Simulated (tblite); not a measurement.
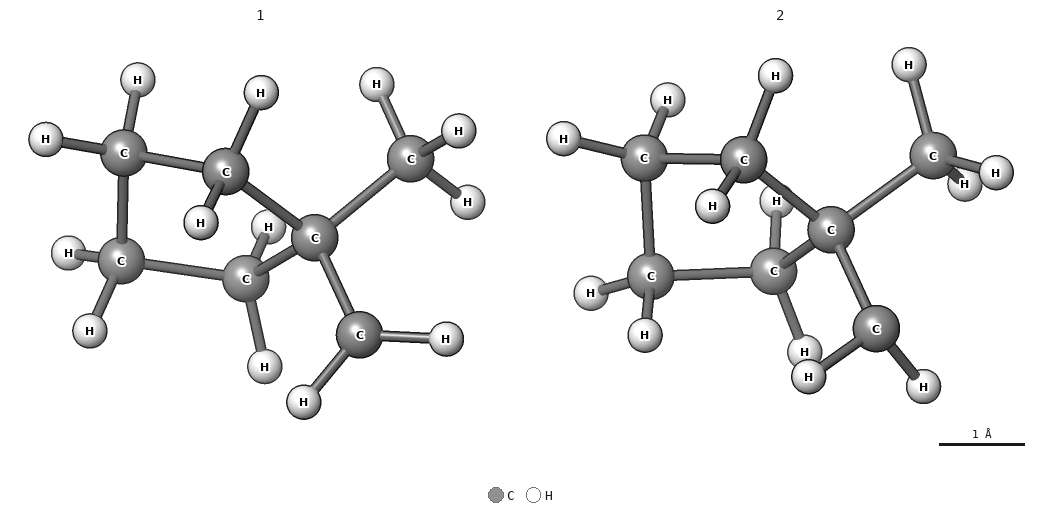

Two geometries of C7H13 (multiplicity 2), drawn at one scale. One is the start of a relaxation, the other its converged end. A ball-and-stick model, seen face on.

Theory: GFN2-xTB geometry optimisation, gas phase (tblite 0.8.0). 

> Which one is relaxed?

Structure 1 is the relaxed one. The atom that moves furthest after the best rigid fit is an H atom (1.18 Å). By element the largest moves are H 1.18 Å, C 0.26 Å. Among the contacts that change: C–C 1.506 → 1.560 Å, C–C 1.521 → 1.473 Å, C–H 1.119 → 1.072 Å, C–C 1.526 → 1.564 Å. Among the angles between lasting bonds that change: C–C–H 108.4° → 121.8°, H–C–H 109.6° → 118.5°, C–C–H 113.0° → 119.8°. Groups turn about C–C by about 30°. After 103 geometry steps the energy has fallen by 87.0 kJ/mol. The run took 0.62 s on 1 thread of Arm Neoverse V1 (shared host).
